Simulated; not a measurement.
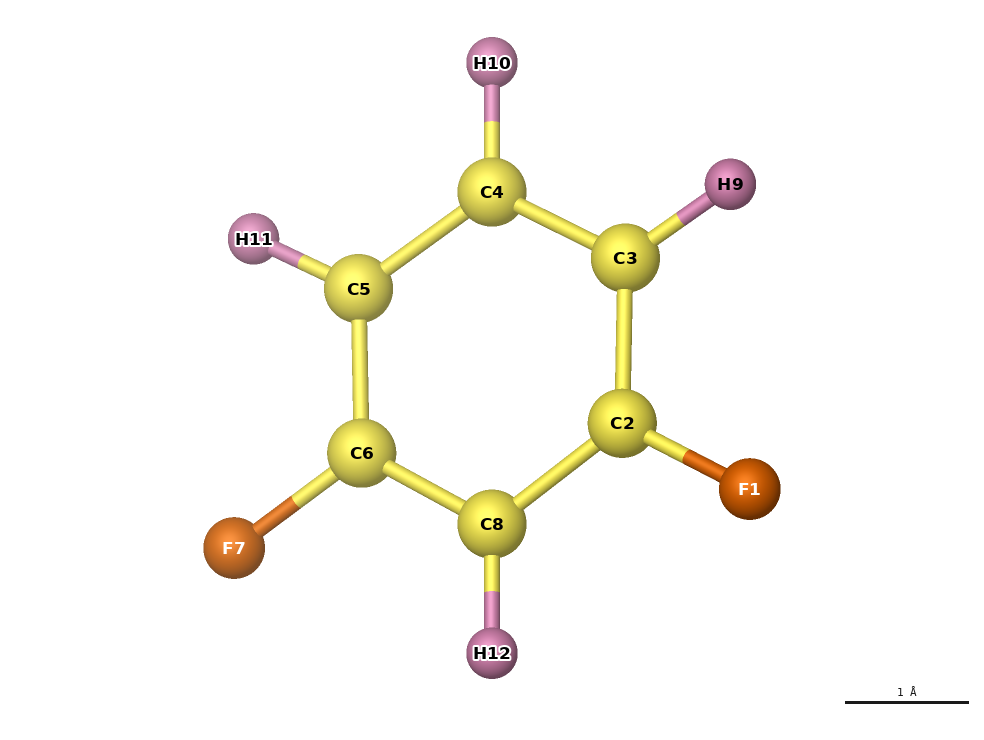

Atoms carry their numbers in the input. The computed structure is the end point of a PBE0-D4/def2-TZVP optimisation.

What are the angles C3–C4–C5, C3–C4–H10, C2–C3–C4, C4–C3–H9, C2–C3–H9, F1–C2–C3, C3–C2–C8, F1–C2–C8, C2–C8–C6, C2–C8–H12?

| angle | degrees |
| --- | --- |
| C3–C4–C5 | 121.1 |
| C3–C4–H10 | 119.4 |
| C2–C3–C4 | 118.2 |
| C4–C3–H9 | 122.0 |
| C2–C3–H9 | 119.8 |
| F1–C2–C3 | 119.1 |
| C3–C2–C8 | 122.6 |
| F1–C2–C8 | 118.3 |
| C2–C8–C6 | 117.2 |
| C2–C8–H12 | 121.4 |

Cost: the PBE0-D4/def2-TZVP relaxation behind this (12 atoms in its input) needed 8 s (wall time) on one NVIDIA H100 GPU, with 2 threads of AMD EPYC 7R13. The host and GPU were shared, and the program was a development build.
